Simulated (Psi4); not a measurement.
CH₄Zn: single-point calculation

- system: CH₄Zn, SMILES [CH3][ZnH]
- method: CCSD(T)/def2-TZVPP, RHF (Psi4 1.11)

The geometry was optimised with PBE0/def2-TZVP.

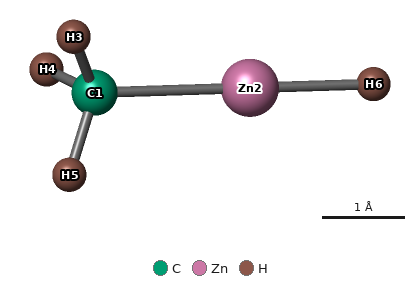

*The structure (ball-and-stick view, seen at a tilt; atoms are numbered from 1 in the order of the input). Sticks mark near contacts.*

**Input file (input.inp)**
```
memory 3.3 GB

molecule molecule1 {
  C     -0.20278651    -0.77380505    -0.88550676
  Zn     0.73361058     1.31105419     1.98356992
  H      1.26316853    -2.16898985    -1.30015047
  H     -1.96161131    -1.79382252    -0.52001483
  H     -0.47876211     0.37626337    -2.57924939
  H      1.47823826     2.97115969     4.26541422
  units au
  symmetry c1
}

set reference rhf
set scf_type df
set num_frozen_docc 6
set cc_type df

result, w = energy('ccsd(t)/def2-TZVPP', return_wfn=True)
```

Launched with:
```bash
psi4 input.inp input.out -n 2
```

**Log**
```
Psi4 1.11 release

    For method 'CCSD(T)', SCF Algorithm Type (re)set to DISK_DF.

   => Loading Basis Set <=

    Name: DEF2-TZVPP
    Role: ORBITAL
    Keyword: BASIS

         ---------------------------------------------------------
                                   SCF
                              RHF Reference
                        2 Threads,   3147 MiB Core
         ---------------------------------------------------------

  ==> Geometry <==

    Molecular point group: c1
    Full point group: C1

    Geometry (in Bohr), charge = 0, multiplicity = 1:

       Center              X                  Y                   Z               Mass
    ------------   -----------------  -----------------  -----------------  -----------------
         C           -0.762676433031    -1.698120901277    -2.336809302235    12.000000000000
         ZN           0.173720656969     0.386738338723     0.532267377765    63.929142010000
         H            0.703278606969    -3.093305701277    -2.751453012235     1.007825032230
         H           -2.521501233031    -2.718138371277    -1.971317372235     1.007825032230
         H           -1.038652033031    -0.548052481277    -4.030551932235     1.007825032230
         H            0.918348336969     2.046843838723     2.814111677765     1.007825032230

  Running in c1 symmetry.

  Rotational constants: A =      5.35782  B =      0.30488  C =      0.30488 [cm^-1]
  Rotational constants: A = 160623.33210  B =   9140.05308  C =   9140.04785 [MHz]
  Nuclear repulsion =   88.967053174534684

  Charge       = 0
  Multiplicity = 1
  Electrons    = 40
  Nalpha       = 20
  Nbeta        = 20

  ==> Algorithm <==

  SCF Algorithm Type is DISK_DF.
  DIIS enabled.
  MOM disabled.
  Fractional occupation disabled.
  Guess Type is SAD.
  Energy threshold   = 1.00e-08
  Density threshold  = 1.00e-08
  Integral threshold = 1.00e-12

  ==> Primary Basis <==

  Basis Set: DEF2-TZVPP
    Blend: DEF2-TZVPP
    Number of shells: 53
    Number of basis functions: 151
    Number of Cartesian functions: 176
    Spherical Harmonics?: true
    Max angular momentum: 4

   => Loading Basis Set <=

    Name: (DEF2-TZVPP AUX)
    Role: JKFIT
    Keyword: DF_BASIS_SCF

  ==> Integral Setup <==

  ==> DiskDFJK: Density-Fitted J/K Matrices <==

    J tasked:                  Yes
    K tasked:                  Yes
    wK tasked:                  No
    Integrals threads:           2
    Memory [MiB]:             2360
    Algorithm:                Core
    Integral Cache:           SAVE
    Schwarz Cutoff:          1E-12
    Fitting Condition:       1E-10

   => Auxiliary Basis Set <=

  Basis Set: (DEF2-TZVPP AUX)
    Blend: DEF2-UNIVERSAL-JKFIT
    Number of shells: 107
    Number of basis functions: 411
    Number of Cartesian functions: 546
    Spherical Harmonics?: true
    Max angular momentum: 6

  Minimum eigenvalue in the overlap matrix is 5.2918571234E-04.
  Reciprocal condition number of the overlap matrix is 7.2499467039E-05.
    Using symmetric orthogonalization.

  ==> Pre-Iterations <==

  SCF Guess: Superposition of Atomic Densities via on-the-fly atomic UHF (no occupation information).

   -------------------------
    Irrep   Nso     Nmo
   -------------------------
     A        151     151
   -------------------------
    Total     151     151
   -------------------------

  ==> Iterations <==

                           Total Energy        Delta E     RMS |[F,P]|

   @DF-RHF iter SAD: -1813.84725566241445   -1.81385e+03   0.00000e+00
   @DF-RHF iter   1: -1815.92109141661967   -2.07384e+00   2.41085e-02 ADIIS/DIIS
   @DF-RHF iter   2: -1774.50205327300228    4.14190e+01   5.82025e-02 ADIIS/DIIS
   @DF-RHF iter   3: -1817.88842408008713   -4.33864e+01   4.17647e-03 ADIIS/DIIS
   @DF-RHF iter   4: -1817.98229899996022   -9.38749e-02   3.65702e-04 ADIIS/DIIS
   @DF-RHF iter   5: -1817.98536483393991   -3.06583e-03   1.81370e-04 ADIIS/DIIS
   @DF-RHF iter   6: -1817.98569663095918   -3.31797e-04   7.66673e-05 DIIS
   @DF-RHF iter   7: -1817.98574128172754   -4.46508e-05   1.64703e-05 DIIS
   @DF-RHF iter   8: -1817.98574503516102   -3.75343e-06   4.04605e-06 DIIS
   @DF-RHF iter   9: -1817.98574537234595   -3.37185e-07   1.73675e-06 DIIS
   @DF-RHF iter  10: -1817.98574541781477   -4.54688e-08   3.03620e-07 DIIS
   @DF-RHF iter  11: -1817.98574542078882   -2.97405e-09   1.12601e-07 DIIS
   @DF-RHF iter  12: -1817.98574542089136   -1.02546e-10   1.08694e-08 DIIS
   @DF-RHF iter  13: -1817.98574542089113    2.27374e-13   1.71909e-09 DIIS
  Energy and wave function converged.

  ==> Post-Iterations <==

    Orbital Energies [Eh]
    ---------------------

    Doubly Occupied:

       1A   -353.316344     2A    -44.379022     3A    -38.943773
       4A    -38.943772     5A    -38.939974     6A    -11.186298
       7A     -5.653723     8A     -3.858174     9A     -3.858174
      10A     -3.855294    11A     -0.910077    12A     -0.803237
      13A     -0.803236    14A     -0.797804    15A     -0.797803
      16A     -0.788141    17A     -0.526641    18A     -0.526638
      19A     -0.446860    20A     -0.376392

    Virtual:

      21A      0.069838    22A      0.069843    23A      0.091096
      24A      0.147194    25A      0.223157    26A      0.223169
      27A      0.225156    28A      0.293863    29A      0.328152
      30A      0.328178    31A      0.338879    32A      0.338885
      33A      0.368992    34A      0.383452    35A      0.383491
      36A      0.434690    37A      0.439987    38A      0.440092
      39A      0.542851    40A      0.655754    41A      0.655757
      42A      0.692260    43A      0.804829    44A      0.810293
      45A      0.857284    46A      0.857369    47A      1.087294
      48A      1.113910    49A      1.113948    50A      1.130808
      51A      1.174108    52A      1.174157    53A      1.210959
      54A      1.210992    55A      1.331749    56A      1.345533
      57A      1.345543    58A      1.368914    59A      1.466201
      60A      1.466253    61A      1.643755    62A      1.694643
      63A      1.694646    64A      1.726501    65A      1.726569
      66A      1.814040    67A      1.867288    68A      2.137467
      69A      2.137624    70A      2.384681    71A      2.663185
      72A      2.749358    73A      2.749483    74A      2.866256
      75A      2.866349    76A      2.927863    77A      3.057061
      78A      3.114252    79A      3.114257    80A      3.147162
      81A      3.250378    82A      3.250433    83A      3.250444
      84A      3.406582    85A      3.406618    86A      3.518781
      87A      3.518782    88A      3.573649    89A      3.573666
      90A      3.648792    91A      3.728388    92A      3.728407
      93A      3.763858    94A      3.824140    95A      3.824152
      96A      3.972902    97A      4.095946    98A      4.096024
      99A      4.131748   100A      4.185458   101A      4.185470
     102A      4.202445   103A      4.271300   104A      4.272087
     105A      4.285895   106A      4.285933   107A      4.362301
     108A      4.362327   109A      4.423345   110A      4.461247
     111A      4.461295   112A      4.528267   113A      4.573619
     114A      4.636018   115A      4.636112   116A      4.778983
     117A      4.884549   118A      4.900803   119A      4.900863
     120A      5.372097   121A      5.372160   122A      5.419165
     123A      5.427989   124A      5.430338   125A      5.430349
     126A      5.518087   127A      5.559035   128A      5.587682
     129A      5.587738   130A      5.699072   131A      5.699084
     132A      5.977367   133A      5.977451   134A      6.108658
     135A     15.038350   136A     15.038350   137A     15.044589
     138A     15.044613   139A     15.050050   140A     15.050051
     141A     15.060459   142A     15.060459   143A     15.103523
     144A     15.891729   145A     15.891884   146A     15.913314
     147A     15.913329   148A     15.977560   149A     15.977576
     150A     16.128843   151A     24.445177

    Final Occupation by Irrep:
              A
    DOCC [    20 ]
    NA   [    20 ]
    NB   [    20 ]

  @DF-RHF Final Energy: -1817.98574542089113

   => Energetics <=

    Nuclear Repulsion Energy =             88.9670531745346835
    One-Electron Energy =               -2714.4828468777800481
    Two-Electron Energy =                 807.5300482823541870
    Total Energy =                      -1817.9857454208913623

Computation Completed

Properties will be evaluated at   0.000000,   0.000000,   0.000000 [a0]

Properties computed using the SCF density matrix

 Multipole Moments:

 ------------------------------------------------------------------------------------
     Multipole            Electronic (a.u.)      Nuclear  (a.u.)        Total (a.u.)
 ------------------------------------------------------------------------------------

 L = 1.  Multiply by 2.5417464519 to convert [e a0] to [Debye]
 Dipole X            :          1.2606732           -1.3029652           -0.0422921
 Dipole Y            :          2.8044241           -2.8992280           -0.0948039
 Dipole Z            :          3.8623288           -3.9920451           -0.1297163
 Magnitude           :                                                    0.1661406

 ------------------------------------------------------------------------------------

	total time  =          2 seconds =       0.03 minutes
  Constructing Basis Sets for FNOCC...

   => Loading Basis Set <=

    Name: (DEF2-TZVPP AUX)
    Role: JKFIT
    Keyword: DF_BASIS_SCF

   => Loading Basis Set <=

    Name: (DEF2-TZVPP AUX)
    Role: RIFIT
    Keyword: DF_BASIS_CC

        *******************************************************
        *                                                     *
        *                       DF-CCSD                       *
        *                 Density-fitted CCSD                 *
        *                                                     *
        *                                                     *
        *******************************************************

  ==> 3-index integrals <==

 => Primary Basis Set <=

  Basis Set: DEF2-TZVPP
    Blend: DEF2-TZVPP
    Number of shells: 53
    Number of basis functions: 151
    Number of Cartesian functions: 176
    Spherical Harmonics?: true
    Max angular momentum: 4

 => Auxiliary Basis Set <=

  Basis Set: (DEF2-TZVPP AUX)
    Blend: DEF2-TZVPP-RI
    Number of shells: 105
    Number of basis functions: 415
    Number of Cartesian functions: 558
    Spherical Harmonics?: true
    Max angular momentum: 6

  DFTensor Memory: Qso construction needs 0.142 GiB; user supplied 2.920 GiB.
    Number of auxiliary functions:         415

  ==> Memory <==

        Total memory available:              3.073 [GiB]
        CCSD memory requirements:            0.207 [GiB]
            3-index integrals:               0.059 [GiB]
            CCSD intermediates:              0.148 [GiB]
        (T) algorithm:                       0.053 [GiB] (low-memory)

  ==> Input parameters <==

        Freeze core orbitals?                 yes
        Use frozen natural orbitals?           no
        r_convergence:                  1.000e-07
        e_convergence:                  1.000e-06
        Number of DIIS vectors:                 8
        Number of frozen core orbitals:         6
        Number of active occupied orbitals:    14
        Number of active virtual orbitals:    131
        Number of frozen virtual orbitals:      0

  Begin singles and doubles coupled cluster iterations

   Iter  DIIS          Energy       d(Energy)          |d(T)|     time
      0   0 1   -1.0373132443   -1.0373132443    0.3513245395        0
      1   1 1   -0.9255624569    0.1117507874    0.1079423016        6
      2   2 1   -0.9848649070   -0.0593024501    0.0558316261        5
      3   3 1   -0.9749841519    0.0098807551    0.0383361025        7
      4   4 1   -0.9730972277    0.0018869242    0.0051948895        6
      5   5 1   -0.9728375879    0.0002596398    0.0021857540        6
      6   6 1   -0.9729899207   -0.0001523329    0.0008083965        7
      7   7 1   -0.9729947849   -0.0000048641    0.0002777678        6
      8   8 1   -0.9729789343    0.0000158506    0.0000914414        7
      9   8 2   -0.9729810746   -0.0000021403    0.0000298591        7
     10   8 3   -0.9729822356   -0.0000011610    0.0000098055        6
     11   8 4   -0.9729810735    0.0000011621    0.0000048849        7
     12   8 5   -0.9729814088   -0.0000003352    0.0000016786        6
     13   8 6   -0.9729812496    0.0000001592    0.0000007057        6
     14   8 7   -0.9729812344    0.0000000152    0.0000001970        7
     15   8 8   -0.9729812365   -0.0000000021    0.0000000728        6

  CCSD iterations converged!

        T1 diagnostic:                        0.013971597044
        D1 diagnostic:                        0.053169367440

        OS MP2 correlation energy:           -0.715619389997
        SS MP2 correlation energy:           -0.321693854291
        MP2 correlation energy:              -1.037313244288
      * MP2 total energy:                 -1819.023058665179

        OS CCSD correlation energy:          -0.703091467869
        SS CCSD correlation energy:          -0.269889768612
        CCSD correlation energy:             -0.972981236481
      * CCSD total energy:                -1818.958726657372

  Total time for CCSD iterations:     276.63 s (user)
                                        9.20 s (system)
                                          97 s (total)

  Time per iteration:                  18.44 s (user)
                                        0.61 s (system)
                                        6.47 s (total)

	total time  =         98 seconds =       1.63 minutes

        *******************************************************
        *                                                     *
        *                      CCSD(T)                        *
        *                                                     *
        *******************************************************

        Using low-memory algorithm.

        num_threads:                      2
        available memory:        3147.13 mb
        memory requirements:       54.29 mb

        Number of abc combinations: 383306

        Computing (T) correction...

        % complete  total time
              10.0         7 s
              20.0        15 s
              30.0        22 s
              40.0        30 s
              50.0        37 s
              60.0        45 s
              70.0        52 s
              80.0        59 s
              90.0        66 s

        (T) energy                            -0.025303898726

        CCSD(T) correlation energy            -0.998285135206
      * CCSD(T) total energy               -1818.984030556098

	total time  =         72 seconds =       1.20 minutes

	total time  =         72 seconds =       1.20 minutes

    Psi4 run time: 0:02:54.02
```

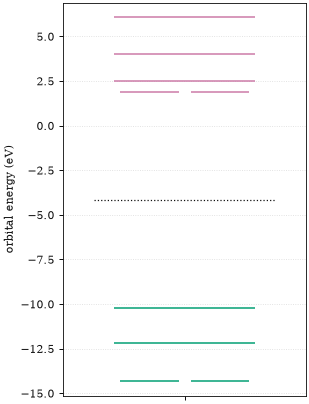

*Orbital energies near the frontier (SCF reference); the dotted line parts filled from empty levels, and levels within 0.02 eV of each other stand side by side.*

Highest filled −10.24 eV, lowest empty 1.90 eV, 12.14 eV apart.

**Key numbers**

```json
{"quantity": "outcome", "value": "converged"}
{"quantity": "total energy", "value": "−1818.984031 hartree"}
{"quantity": "SCF energy", "value": "−1817.985745 hartree"}
{"quantity": "MP2 energy", "value": "−1819.023059 hartree"}
{"quantity": "CCSD energy", "value": "−1818.958727 hartree"}
{"quantity": "correlation energy", "value": "−0.998285 hartree"}
{"quantity": "(T) correction", "value": "−0.025304 hartree"}
{"quantity": "basis functions", "value": "151"}
{"quantity": "T1 diagnostic", "value": "0.014"}
{"quantity": "HOMO of the SCF reference", "value": "−10.24 eV"}
{"quantity": "LUMO of the SCF reference", "value": "1.90 eV"}
{"quantity": "hardware", "value": "2 threads of AMD EPYC (Zen 3), 192 GiB of memory available, shared host"}
{"quantity": "wall time", "value": "2.9 min (CPU time 9.8 min)"}
{"quantity": "peak memory", "value": "0.42 GiB"}
```
